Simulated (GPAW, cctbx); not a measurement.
# Structure factors of CsI by PBE, LDA, revPBE and r²SCAN

CsI, cubic, space group Fm3̄m (No. 225), with a = 7.855 Å. The same cell was run with PBE, LDA, revPBE and r²SCAN in GPAW, and the bars show how far three structure factors of the conventional cell lie from those by PBE. The geometry is the one relaxed with PBE. Core electrons are frozen as in free atoms, for r²SCAN as in those by PBE.

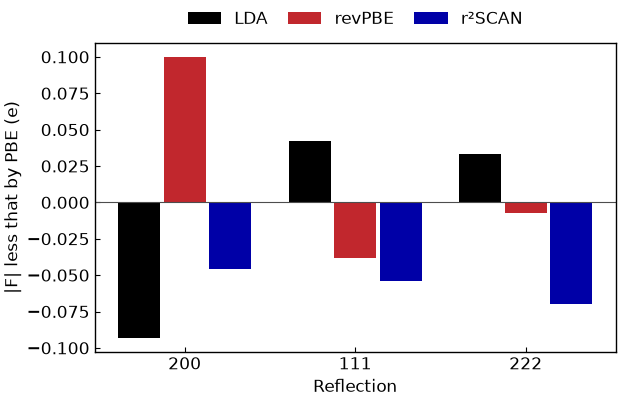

| functional | F(200) (e) | F(111) (e) | F(222) (e) |
| --- | --- | --- | --- |
| PBE | 385.523 | 5.232 | 334.312 |
| LDA | 385.430 | 5.274 | 334.345 |
| revPBE | 385.623 | 5.194 | 334.305 |
| r²SCAN | 385.477 | 5.178 | 334.242 |

The largest difference is 0.100 e, by revPBE on 200. For comparison, bonding itself changes |F| of 200 by 0.889 e with PBE, so the choice of functional is a small correction to it. This is not the usual form of CsI, which has the space group Pm3̄m.

Unless a measurement is named, the values are calculated.

Measured cost of the runs behind these results (CsI), on shared hosts:

| program | run | level | atoms | k-mesh | cutoff | hardware | runs | wall time |
| --- | --- | --- | --- | --- | --- | --- | --- | --- |
| GPAW | SCF and density | PBE | 2 | 4×4×4 | 450 eV | 4 MPI ranks of Arm Neoverse V1 | 1 | 5.5 s |
| cctbx | structure factors | – | – | – | – | 1 thread of Arm Neoverse V1 | 4 | 0.34 to 0.39 s each |
| GPAW | SCF and density | LDA | 2 | 4×4×4 | 450 eV | 4 MPI ranks of Arm Neoverse V1 | 1 | 4.9 s |
| GPAW | SCF and density | revPBE | 2 | 4×4×4 | 450 eV | 4 MPI ranks of Arm Neoverse V1 | 1 | 5.8 s |
| GPAW | SCF and density | r2SCAN | 2 | 4×4×4 | 450 eV | 4 MPI ranks of Arm Neoverse V1 | 1 | 9.3 s |

Each time is that of one step. Some steps read the files of earlier runs, which need not all be listed here.
